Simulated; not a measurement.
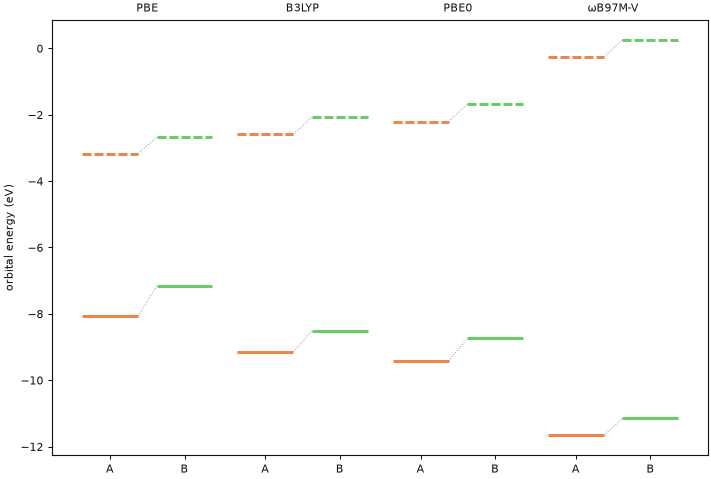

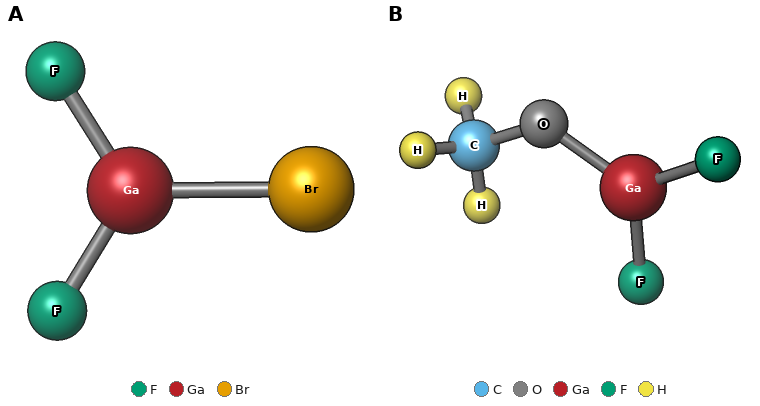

One change: A, GaBrF₂ (SMILES [F][Ga]([F])[Br]), becomes B, CH₃F₂GaO (SMILES C[O][Ga]([F])[F]). Br on Ga is replaced by CH₃O (bound through O). HOMO (solid) and LUMO (dashed) computed in def2-TZVPP at PBE0-D4/def2-TZVP geometries, both minima by their frequencies, gas phase. Empty levels above zero depend strongly on the basis.

Q: What does the change do to HOMO and LUMO?

A: PBE: the HOMO rises by 0.89 eV, the LUMO rises by 0.48 eV, and the separation goes from 4.90 to 4.49 eV. B3LYP: the HOMO rises by 0.63 eV, the LUMO rises by 0.51 eV, and the separation goes from 6.56 to 6.44 eV. PBE0: the HOMO rises by 0.68 eV, the LUMO rises by 0.53 eV, and the separation goes from 7.22 to 7.07 eV. ωB97M-V: the HOMO rises by 0.51 eV, the LUMO rises by 0.50 eV, and the separation goes from 11.42 to 11.41 eV.

Q: Do the functionals agree on the effect?

A: They agree on the direction for both levels; the HOMO shift lies between 0.51 and 0.89 eV and the LUMO shift between 0.48 and 0.53 eV, while the separations themselves differ by up to 6.9 eV between functionals.

Note: one conformer of each flexible molecule.
